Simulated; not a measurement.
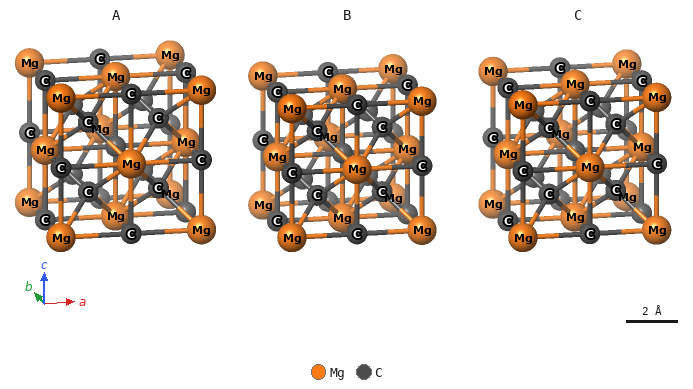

3 geometries from one relaxation of a crystal of MgC₃ (built on the BiF3 (D0_3)_225 type) (coarse preliminary run), in shuffled order. The picture is a ball-and-stick view of the conventional cell (4 times the calculation's cell), seen slightly off an axis. Lengths and directions refer to the drawn axes.

Case: BiF3 (D0_3) type (Fm-3m, No. 225).

Theory: DFT PBE, scalar-relativistic, plane waves, PAW. Set-up: plane-wave cutoff 420 eV; k-point mesh 6 × 6 × 6; occupations gaussian; smearing width 0.1 eV; no spin polarisation; cell and atoms relaxed; force threshold 0.04 eV/Å; at most 70 steps.

Q: Put them in the order of the run, from the start to the converged end.

A: A, C, B. They are steps 0, 1, 6, at +174 meV per atom, +22.5 meV per atom relative to the last. The energy falls by 174 meV per atom in 4 accepted moves (6 points after the start). All forces vanish by symmetry, so only the cell relaxes. The pressure goes from −18.79 to −0.01 GPa. At 2 points the geometry stayed and the basis and grid were re-selected for the new cell (energy shift of 1.9 meV per atom at most each time). No atom moves by more than 0.005 Å relative to the cell. The volume changes by −20.8 %, with a = b = c 5.739 → 5.309 Å (−7.5 %). Some distances before and after: C–Mg 2.869 → 2.654 Å, C–Mg 2.485 → 2.299 Å. The space group stays Fm-3m (No. 225).

Cost: the PBE cell relaxation behind this (4 atoms in its input) took 6.6 s (wall time) on one thread of Intel Xeon Platinum 8259CL (Skylake/Cascade Lake), with a peak memory of 0.36 GiB. Launch command: `dft run input.yaml --threads 1 --pin off --max-ram 2560MiB --backend cpu --events-out ev --progress --plain --runs-dir out`. The host was shared with other jobs. The program was a development build.
